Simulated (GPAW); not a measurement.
# Near-edge structure at the Ni K edge of InNi3N (Pm-3m)

Aim: the near-edge shape at the Ni K edge of InNi3N (Pm-3m), and what the core hole does to it.

Program: GPAW 26.7.0. Level of theory: X-ray absorption from dipole matrix elements to empty bands, plane-wave PAW LDA. Results are calculated unless marked as measured.

### Step 1. The starting structure

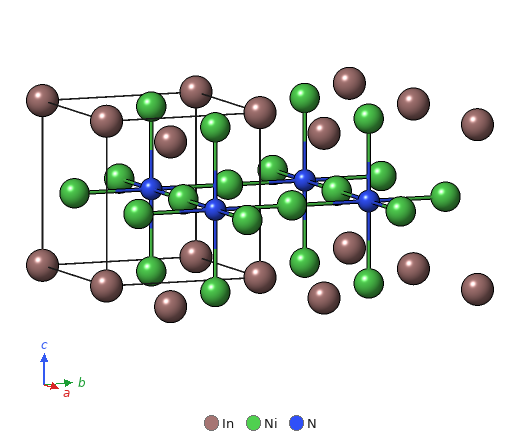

The starting structure, seen slightly off an axis (indium brown, nickel green, nitrogen blue). 2×2×1 cells are drawn. Some periodic images of atoms are drawn too.

Coordinates:

```cif
data_structure
_symmetry_space_group_name_H-M 'Pm-3m'
_symmetry_Int_Tables_number 221
_cell_length_a 3.8399
_cell_length_b 3.8399
_cell_length_c 3.8399
_cell_angle_alpha 90.000
_cell_angle_beta 90.000
_cell_angle_gamma 90.000
_cell_volume 56.62
loop_
_atom_site_label
_atom_site_type_symbol
_atom_site_symmetry_multiplicity
_atom_site_Wyckoff_symbol
_atom_site_fract_x
_atom_site_fract_y
_atom_site_fract_z
_atom_site_occupancy
In1 In 1 a 0.00000 0.00000 0.00000 1
Ni1 Ni 3 c 0.00000 0.50000 0.50000 1
N1 N 1 b 0.50000 0.50000 0.50000 1
```

### Step 2. The field without a hole

A plain self-consistent run shows whether there is a gap and which moments survive; both decide the set-up of the core-hole run.

File scf.py:

```python
import numpy as np
from ase import Atoms
from ase.parallel import parprint, paropen
from gpaw import GPAW, PW, FermiDirac, Mixer, MixerDif, setup_paths
from gpaw.test import gen
setup_paths.insert(0, '.')
gen('Ni', name='nch1s', xcname='LDA', corehole=(1, 0, 0), write_xml=True)
from gpaw.mpi import world
world.barrier()

atoms = Atoms('InNi3N',
    cell=[[3.83985571, 0, 0],
     [0, 3.83985571, 0],
     [0, 0, 3.83985571]],
    scaled_positions=[[0, 0, 0],
     [0, 0.5, 0.5],
     [0.5, 0, 0.5],
     [0.5, 0.5, 0],
     [0.5, 0.5, 0.5]],
    magmoms=[0.0, 2.0, -2.0, 2.0, 0.0],
    pbc=True)
atoms.calc = calc = GPAW(legacy_gpaw=True, mode=PW(500, force_complex_dtype=True), xc='LDA', setups={1: 'nch1s'},
    kpts={'size': (7, 7, 7), 'gamma': True}, occupations=FermiDirac(0.05),
    charge=0, mixer=MixerDif(0.05, 8, 50), maxiter=150,
    convergence={'density': 0.0001, 'eigenstates': 1e-6}, txt='scf.txt')
energy = atoms.get_potential_energy() + calc.get_reference_energy()
ef = calc.get_fermi_level()
out = dict(energy=energy, fermi=ef, forces=atoms.get_forces().tolist(), magmoms=atoms.get_magnetic_moments().tolist())
parprint(f'all-electron energy {energy:.4f} eV, Fermi level {ef:.4f} eV')
ev = np.array([[calc.get_eigenvalues(k, s) for k in range(len(calc.get_ibz_k_points()))] for s in range(calc.get_number_of_spins())])
out['homo'], out['lumo'], out['counts'] = ev[ev < ef].max(), ev[ev > ef].min(), sorted(set((ev < ef).sum((0, 2)).tolist()))
out['filled'] = (ev[:, 0] < ef).sum(1).tolist()
import json
with paropen('out.json', 'w') as f:
    json.dump(out, f)
```

Launch:

```console
$ OMP_NUM_THREADS=1 mpirun -n 4 gpaw python scf.py
```

Numbers of over 12 decimals in the logs are rounded to 6 here.

The program printed:

```text
Input parameters:
  convergence: {density: 0.0001,
                eigenstates: 1e-06}
  kpts: {gamma: True,
         size: (7, 7, 7)}
  maxiter: 150
  mixer: {backend: pulay,
          beta: 0.05,
          method: difference,
          nmaxold: 8,
          weight: 50}
  mode: {ecut: 500.0,
         force_complex_dtype: True,
         name: pw}
  occupations: {fixmagmom: False,
                name: fermi-dirac,
                width: 0.05}
  setups: {1: nch1s}

Initialize ...

[... PAW data sets ...]

Reference energy: -285206.952475  # eV

Spin-polarized calculation.
Initial magnetic moment: 2.000000

[... convergence settings ...]
Symmetries present (total): 8
  [... symmetry matrices ...]

343 k-points: 7 x 7 x 7 Monkhorst-Pack grid
64 k-points in the irreducible part of the Brillouin zone
       k-points in crystal coordinates                weights
   0:     0.00000000    0.00000000    0.00000000          1/343
   1:     0.00000000    0.00000000    0.14285714          2/343
   2:     0.00000000    0.00000000    0.28571429          2/343
   3:     0.00000000    0.00000000    0.42857143          2/343
   4:     0.00000000    0.14285714    0.00000000          2/343
   5:     0.00000000    0.14285714    0.14285714          4/343
   6:     0.00000000    0.14285714    0.28571429          4/343
   7:     0.00000000    0.14285714    0.42857143          4/343
   8:     0.00000000    0.28571429    0.00000000          2/343
   9:     0.00000000    0.28571429    0.14285714          4/343
          ...
  63:     0.42857143    0.42857143    0.42857143          8/343

Wave functions: Plane wave expansion
  Cutoff energy: 500.000 eV
  Number of coefficients (min, max): 1410, 1449
  Pulay-stress correction: 0.000000 eV/Ang^3 (de/decut=0.000000)
  Using FFTW library
  Wavefunction extrapolation:
    Improved wavefunction reuse through dual PAW basis

Occupation numbers: Fermi-Dirac:
  width: 0.0500  # eV

Eigensolver
   Davidson(niter=2)

Densities:
  Coarse grid: 20*20*20 grid
  Fine grid: 40*40*40 grid
  Total Charge: 0.000000

Density mixing:
  Method: difference
  Backend: pulay
  Linear mixing parameter: 0.05
  old densities: 8
  Width of damping distribution: 1.1
  Damping of long wavelength oscillations: 50

[... Hamiltonian set-up ...]
Number of atoms: 5
Number of atomic orbitals: 49
Number of bands in calculation: 45
Number of valence electrons: 66
Bands to converge: occupied

... initialized

Initializing position-dependent things.

Density initialized from atomic densities
Creating initial wave functions:
  45 bands from LCAO basis set

Positions:
   0 In     0.000000    0.000000    0.000000    ( 0.0000,  0.0000,  0.0000)
   1 Ni     0.000000    1.919928    1.919928    ( 0.0000,  0.0000,  2.0000)
   2 Ni     1.919928    0.000000    1.919928    ( 0.0000,  0.0000, -2.0000)
   3 Ni     1.919928    1.919928    0.000000    ( 0.0000,  0.0000,  2.0000)
   4 N      1.919928    1.919928    1.919928    ( 0.0000,  0.0000,  0.0000)

Unit cell:
           periodic     x           y           z      points  spacing
  1. axis:    yes    3.839856    0.000000    0.000000    20     0.1920
  2. axis:    yes    0.000000    3.839856    0.000000    20     0.1920
  3. axis:    yes    0.000000    0.000000    3.839856    20     0.1920

  Lengths:   3.839856   3.839856   3.839856
  Angles:   90.000000  90.000000  90.000000

Effective grid spacing dv^(1/3) = 0.1920

iter:   1   -37.969338                   +2.0019
iter:   2   -38.886904   -0.47  -1.41    +0.7600
iter:   3   -38.190804   -0.95  -1.50    +0.1274
iter:   4   -38.136002   -2.26  -1.83    +0.0891
iter:   5   -38.118746   -2.40  -1.90    +0.0206
iter:   6   -38.394066   -2.24  -2.05    +0.0073
iter:   7   -38.119439   -2.09  -1.95    -0.0007
iter:   8   -38.120828   -3.34  -2.59    -0.0004
iter:   9   -38.105821c  -3.54  -2.66    -0.0002
iter:  10   -38.105992c  -4.45  -3.29    -0.0001
iter:  11   -38.105042c  -4.99  -3.45    -0.0000
iter:  12   -38.105023c  -5.73  -3.91    -0.0000
iter:  13   -38.105033c  -6.74c -4.30c   +0.0000

Converged after 13 iterations.

Dipole moment: (-0.000000, -0.000000, -0.000000) |e|*Ang

Total magnetic moment: (0.000000, 0.000000, 0.000002)
Local magnetic moments:
   0 In ( 0.000000,  0.000000, -0.000001)
   1 Ni ( 0.000000,  0.000000,  0.000001)
   2 Ni ( 0.000000,  0.000000, -0.000001)
   3 Ni ( 0.000000,  0.000000,  0.000001)
   4 N  ( 0.000000,  0.000000, -0.000000)

Energy contributions relative to reference atoms: (reference = -285206.952475)

Kinetic:        +40.945900
Potential:      -29.401644
External:        +0.000000
XC:             -49.734245
Entropy (-ST):   -0.015659
Local:           +0.092785
SIC:             +0.000000
--------------------------
Free energy:    -38.112862
Extrapolated:   -38.105033

Spin contamination: 0.000002 electrons
Showing only first 2 kpts
                      Up                     Down
 Kpt  Band  Eigenvalues  Occupancy  Eigenvalues  Occupancy
  0    31      8.90983    1.00000      8.90983    1.00000
  0    32      9.03755    1.00000      9.03756    1.00000
  0    33     10.62798    0.00000     10.62798    0.00000
  0    34     11.99460    0.00000     11.99460    0.00000

  1    31      8.91990    1.00000      8.91990    1.00000
  1    32      8.96226    1.00000      8.96227    1.00000
  1    33     10.71571    0.00000     10.71571    0.00000
  1    34     11.42924    0.00000     11.42924    0.00000

Fermi level: 9.81486

No gap
No difference between direct/indirect transitions

Forces in eV/Ang:
  0 In   -0.00000    0.00000    0.00000
  1 Ni   -0.00000    0.00000    0.00000
  2 Ni   -0.00000    0.00000    0.00000
  3 Ni   -0.00000    0.00000    0.00000
  4 N     0.00000    0.00000    0.00000
Scalar-relativistic atomic LDA calculation for Ni (Nickel, Z=28)
Core hole in 1s state (1s occupation: 2.0)
600 radial gridpoints.
|------------------------------------------------|
|------------------------------------------------|
[... the atom generator's iteration count ...]

Energy contributions:
-------------------------
Kinetic:    +1537.751258
XC:           -60.699976
Potential:  -2994.820198
-------------------------
Total:      -1517.768916

state      eigenvalue         ekin         rmax
-----------------------------------------------
1s^2.0 :  -301.035028   388.934024        0.035
2s^2.0 :   -35.997604    72.392377        0.205
2p^6.0 :   -31.023259    70.728959        0.165
3s^2.0 :    -4.059448    15.962886        0.640
3p^6.0 :    -2.618967    14.035345        0.646
3d^8.0 :    -0.335915     8.991402        0.627
4s^2.0 :    -0.215280     1.327822        2.220
4p^0.0 :    -0.049170     0.563687        3.144
-----------------------------------------------
(units: Bohr and Hartree)

Generating PAW setup
Kinetic energy of the core from tauc = 1391.507298
Cutoffs:
rc(s)=2.200
rc(p)=2.280
rc(d)=2.150
rc(vbar)=2.220
rc(comp)=2.180
rc(nct)=2.280

Kinetic energy of the core states: 1378.952329
Charge: 0.0
Core electrons: 12.0
Valence electrons: 16.0
Pseudo-core charge: 0.043714
Shape function alpha=2.104
Pseudo-electron charge 4.284307
state    eigenvalue         norm
--------------------------------
4s(2) :    -0.215280     1.060160
*s    :     0.784720
3p(6) :    -2.618967     0.052480
4p(0) :    -0.049170     1.003908
3d(8) :    -0.335915     0.225674
*d    :     0.664085
--------------------------------

Diagonalizing with gridspacing h=0.050

state   all-electron     PAW
-------------------------------
4s:      -0.215280    -0.215531
3p:      -2.618967    -2.619713
3d:      -0.335915    -0.336667
*f:                    0.071842
-------------------------------
all-electron energy -285245.0575 eV, Fermi level 9.8149 eV
```

Elapsed: 15 s, on 4 MPI ranks of AMD EPYC 9R45 (Zen 5), shared host; peak memory 0.3 GiB; 61 s of CPU time.

The mesh shows no gap, so the system is treated as a metal and the core electron is put at the Fermi level (neutral cell).

### Step 3. Spectrum without a core hole, Ni atom 2

Without a hole the spectrum is the empty density of states of the right symmetry on the absorber, weighted by matrix elements. It needs only the small cell and serves as the baseline. The data set with a hole of occupation 0 only carries the core orbital.

The absorber has 2 N at 1.92 Å (linear, site symmetry 4/mmm).

File xas.py:

```python
import numpy as np
from ase import Atoms
from ase.parallel import parprint, paropen
from gpaw import GPAW, PW, FermiDirac, Mixer, MixerDif, setup_paths
from gpaw.test import gen
setup_paths.insert(0, '.')
gen('Ni', name='nch1s', xcname='LDA', corehole=(1, 0, 0), write_xml=True)
from gpaw.mpi import world
world.barrier()

atoms = Atoms('InNi3N',
    cell=[[3.83985571, 0, 0],
     [0, 3.83985571, 0],
     [0, 0, 3.83985571]],
    scaled_positions=[[0, 0, 0],
     [0, 0.5, 0.5],
     [0.5, 0, 0.5],
     [0.5, 0.5, 0],
     [0.5, 0.5, 0.5]],
    magmoms=[0.0, 2.0, -2.0, 2.0, 0.0],
    pbc=True)
atoms.calc = calc = GPAW(legacy_gpaw=True, mode=PW(500, force_complex_dtype=True), xc='LDA', setups={1: 'nch1s'},
    kpts={'size': (9, 9, 9), 'gamma': True}, occupations=FermiDirac(0.1),
    charge=0, mixer=MixerDif(0.05, 8, 50), maxiter=150,
    convergence={'density': 0.0001, 'eigenstates': 1e-6}, txt='scf.txt')
energy = atoms.get_potential_energy() + calc.get_reference_energy()
ef = calc.get_fermi_level()
out = dict(energy=energy, fermi=ef, forces=atoms.get_forces().tolist(), magmoms=atoms.get_magnetic_moments().tolist())
parprint(f'all-electron energy {energy:.4f} eV, Fermi level {ef:.4f} eV')
ev = np.array([[calc.get_eigenvalues(k, s) for k in range(len(calc.get_ibz_k_points()))] for s in range(calc.get_number_of_spins())])
out['homo'], out['lumo'], out['counts'] = ev[ev < ef].max(), ev[ev > ef].min(), sorted(set((ev < ef).sum((0, 2)).tolist()))
out['filled'] = (ev[:, 0] < ef).sum(1).tolist()

from ase.units import Ha
from gpaw.xas import dipole_matrix_elements
nb = int(calc.get_number_of_electrons() / 2) + 52
top = nb
nscf = calc.fixed_density(kpts={'size': (5, 5, 5), 'gamma': True},
    convergence={'eigenstates': 1.0}, txt='nscf.txt')
nscf.diagonalize_full_hamiltonian(nbands=nb)
cell = atoms.cell.array
ops = [cell.T @ U.T @ np.linalg.inv(cell.T) for U in nscf.wfs.kd.symmetry.op_scc]
E = np.arange(-25, 34, 0.1)
fwhm = np.interp(E, [4, 25], [1.44, 3.5])
Y, X, zero, highest = 0, 0, 1e9, 1e9
for spin in range(nscf.get_number_of_spins()):
    wfs = nscf.wfs
    mine = wfs.bd.get_slice()  # this rank's bands
    A = dipole_matrix_elements(wfs.setups[1])
    eps = np.zeros((wfs.kd.nibzkpts, nb))
    d = np.zeros((3, A.shape[1], wfs.kd.nibzkpts, nb), complex)
    for kpt in wfs.kpt_u:
        if kpt.s == spin and 1 in kpt.P_ani:
            eps[kpt.k, mine] = kpt.eps_n * Ha
            d[:, :, kpt.k, mine] = (kpt.weight * wfs.nspins / 2) ** 0.5 * np.inner(A, kpt.P_ani[1])
    world.sum(eps)
    world.sum(d)
    T = np.einsum('amkn,bmkn->abkn', d, d.conj()).real
    T = sum(np.einsum('ai,ijkn,bj->abkn', R, T, R) for R in ops) / len(ops)
    empty = eps > ef
    zero, highest = min(zero, eps[empty].min()), min(highest, eps[:, top - 1].min())
    lines = [(eps, T, empty)] if spin == 0 else lines + [(eps, T, empty)]
for eps, T, empty in lines:
    f = np.einsum('aakn->akn', T).reshape(3, -1)
    x = eps.ravel() - zero
    w = np.interp(x, E, fwhm) / 2.35482
    g = np.exp(-0.5 * ((E[:, None] - x) / w) ** 2) / (w * (2 * np.pi) ** 0.5)
    Y = Y + (f * empty.ravel()) @ g.T
    X = X + (f * ~empty.ravel()) @ g.T
out.update(E=E.round(2).tolist(), xas=Y.tolist(), xes=X.tolist(), zero=zero, valid=highest - zero, nk=len(eps), nb=nb)
for i in range(0, len(E), 10):
    parprint(f'{E[i]:7.2f}', *(f'{v:10.3e}' for v in Y[:, i]))
import json
with paropen('out.json', 'w') as f:
    json.dump(out, f)
```

Launch:

```console
$ OMP_NUM_THREADS=1 mpirun -n 4 gpaw python xas.py
```

The program printed:

```text
Input parameters:
  convergence: {density: 0.0001,
                eigenstates: 1e-06}
  kpts: {gamma: True,
         size: (9, 9, 9)}
  maxiter: 150
  mixer: {backend: pulay,
          beta: 0.05,
          method: difference,
          nmaxold: 8,
          weight: 50}
  mode: {ecut: 500.0,
         force_complex_dtype: True,
         name: pw}
  occupations: {fixmagmom: False,
                name: fermi-dirac,
[...]
4s:      -0.215280    -0.215531
3p:      -2.618967    -2.619713
3d:      -0.335915    -0.336667
*f:                    0.071842
-------------------------------
all-electron energy -285245.0535 eV, Fermi level 9.7946 eV
 -25.00 4.073e-255 8.813e-255 8.814e-255
 -24.00 2.666e-245 5.692e-245 5.692e-245
 -23.00 1.114e-235 2.329e-235 2.329e-235
 -22.00 2.978e-226 6.041e-226 6.041e-226
[...]
32.00  3.231e-07  4.327e-07  4.327e-07
  33.00  3.199e-07  4.260e-07  4.260e-07
[key lines of the parts left out:]
Converged after 13 iterations.
Dipole moment: (-0.000000, -0.000000, -0.000000) |e|*Ang
Free energy:    -38.135780
Fermi level: 9.79459
```

It took 57 s on 4 MPI ranks; peak memory 0.61 GiB.

The Ni K spectrum, Ni atom 2, no core hole (energy from the lowest empty level; intensity scaled to a mean of 1 over the first 20 eV):

```csv
E (eV),intensity
-2.0,0.00
-0.5,0.03
1.0,0.31
2.5,0.41
4.0,0.38
5.5,0.48
7.0,1.16
8.5,1.16
10.0,1.08
11.5,1.03
13.0,1.16
14.5,1.27
16.0,1.43
17.5,1.63
19.0,1.61
20.5,1.28
22.0,1.08
23.5,0.95
25.0,0.87
26.5,0.87
28.0,0.86
29.5,0.94
31.0,1.08
```

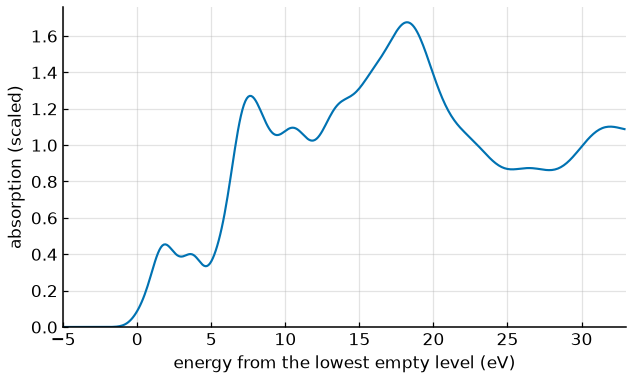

The Ni K edge, Ni atom 2, no core hole: main maxima at 7.6, 10.5 and 18.2 eV.

Main maxima below 30 eV (height): 1.9 eV (0.45), 7.6 eV (1.27), 10.5 eV (1.10) and 18.2 eV (1.68). A K edge sees empty p states, which here mix into the lowest empty bands, so that weight starts at the zero.

The same matrix elements for filled bands give the Ni K emission of Ni atom 2 (ground-state approximation; energy from the lowest empty level, largest value 1):

```csv
E (eV),emission
-24.0,0.00
-22.5,0.00
-21.0,0.00
-19.5,0.00
-18.0,0.05
-16.5,0.36
-15.0,0.07
-13.5,0.00
-12.0,0.00
-10.5,0.02
-9.0,0.32
-7.5,0.57
-6.0,0.88
-4.5,0.38
-3.0,0.51
-1.5,0.28
0.0,0.13
1.5,0.00
3.0,0.00
```

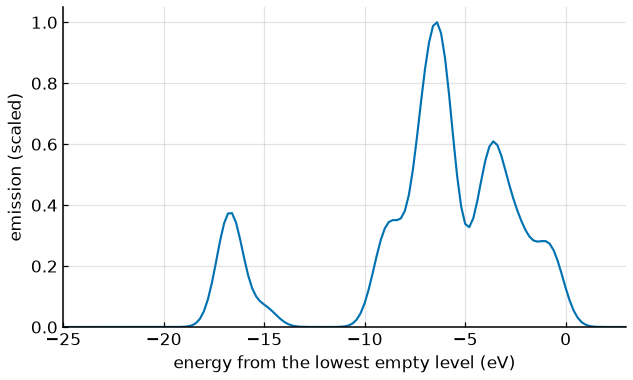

X-ray emission from the filled bands.

Emission maxima: -16.6 eV (0.37), -6.4 eV (1.00) and -3.6 eV (0.61).

### Step 4. Supercell without a hole, the energy reference

The photon energy needs a difference of total energies, so the cell and mesh of the coming hole run are first run without a hole.

scf.py, as its differences from that of step 2:

```diff
@@ -10,15 +10,20 @@
 
-atoms = Atoms('InNi3N',
-    cell=[[3.83985571, 0, 0],
-     [0, 3.83985571, 0],
-     [0, 0, 3.83985571]],
+atoms = Atoms('In2Ni6N2',
+    cell=[[3.83985571, 0, 3.83985571],
+     [0, 3.83985571, 3.83985571],
+     [0, -3.83985571, 3.83985571]],
     scaled_positions=[[0, 0, 0],
      [0, 0.5, 0.5],
+     [0, 0.5, 0],
+     [0, 0, 0.5],
+     [0.5, 0, 0],
+     [0.5, 0.5, 0.5],
      [0.5, 0, 0.5],
      [0.5, 0.5, 0],
-     [0.5, 0.5, 0.5]],
-    magmoms=[0.0, 2.0, -2.0, 2.0, 0.0],
+     [0.5, 0.25, 0.75],
+     [0.5, 0.75, 0.25]],
+    magmoms=[0.0, 0.0, 2.0, 2.0, -2.0, -2.0, 2.0, 2.0, 0.0, 0.0],
     pbc=True)
-atoms.calc = calc = GPAW(legacy_gpaw=True, mode=PW(500, force_complex_dtype=True), xc='LDA', setups={1: 'nch1s'},
-    kpts={'size': (7, 7, 7), 'gamma': True}, occupations=FermiDirac(0.05),
+atoms.calc = calc = GPAW(legacy_gpaw=True, mode=PW(500, force_complex_dtype=True), xc='LDA', setups={2: 'nch1s'},
+    kpts={'size': (4, 4, 4), 'gamma': True}, occupations=FermiDirac(0.1),
     charge=0, mixer=MixerDif(0.05, 8, 50), maxiter=150,
```

Launch:

```console
$ OMP_NUM_THREADS=1 mpirun -n 4 gpaw python scf.py
```

The program printed:

```text
Input parameters:
  convergence: {density: 0.0001,
                eigenstates: 1e-06}
  kpts: {gamma: True,
         size: (4, 4, 4)}
  maxiter: 150
  mixer: {backend: pulay,
          beta: 0.05,
          method: difference,
          nmaxold: 8,
          weight: 50}
  mode: {ecut: 500.0,
         force_complex_dtype: True,
         name: pw}
  occupations: {fixmagmom: False,
                name: fermi-dirac,
[...]
*s    :     0.784720
3p(6) :    -2.618967     0.052480
4p(0) :    -0.049170     1.003908
3d(8) :    -0.335915     0.225674
*d    :     0.664085
--------------------------------

Diagonalizing with gridspacing h=0.050

state   all-electron     PAW
-------------------------------
4s:      -0.215280    -0.215531
3p:      -2.618967    -2.619713
3d:      -0.335915    -0.336667
*f:                    0.071842
-------------------------------
all-electron energy -570490.1389 eV, Fermi level 9.8479 eV
[key lines of the parts left out:]
Converged after 14 iterations.
Dipole moment: (-0.000000, -0.000000, -0.000000) |e|*Ang
Free energy:    -76.289610
Fermi level: 9.84786
```

Elapsed: 43 s, on 4 MPI ranks; peak memory 0.54 GiB; 2.9 min of CPU time.

Reference energy: -570490.139 eV with the cores included.

(Part 1 of 3 ends here.)

[Banner, clock and machine lines of the logs are left out without a mark of their own.]

[Logs are printed without paths, hosts, clocks, repeated set-up lines and the standing remarks that a program may print on its own settings, such as how far it seeks lower states.]

[Hosts, paths, dates, database ids (printed as entryN), source tags and the programs' standing remarks are cut or masked in the printed files.]

[Lists of maxima count a maximum above −3 eV only where it reaches 4 % of the highest in the window and stands out from its surroundings by 2 % of it (1.5 % where it reaches 55 %); shoulders and weaker maxima are passed over, and of the rest the first, up to two pre-edge ones and the few strongest are named.]
